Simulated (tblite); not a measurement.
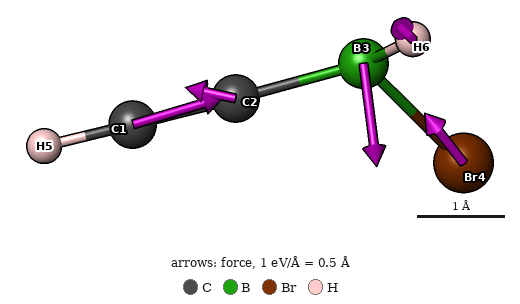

Starting geometry of C₂H₂BBr with the computed forces as purple arrows. The picture is a ball-and-stick view, seen from a free direction.

These are results of GFN2-xTB geometry optimisation, gas phase in tblite, not measurements. 

**What follows when this structure is relaxed?**

It isn't relaxed: the largest force vector, on B3, is 2.50 eV/Å. The final displacements follow the starting forces only in part (cosine between the two patterns 0.66). Over 21 geometry steps the energy falls by 11.3 kcal/mol. B3 moves most after the best rigid fit: 0.27 Å. By element the largest moves are B 0.27 Å, H 0.17 Å, Br 0.13 Å, C 0.11 Å. Some distances before and after: B3–Br4 2.022 → 1.868 Å, B3–H6 1.210 → 1.173 Å, C2–B3 1.531 → 1.499 Å, C1–C2 1.229 → 1.206 Å. Among the angles between lasting bonds that change: Br4–B3–H6 111.5° → 118.9°, C2–B3–Br4 114.7° → 119.5°. Cost: 0.1 s on 1 thread of Arm Neoverse N1, on a shared host.
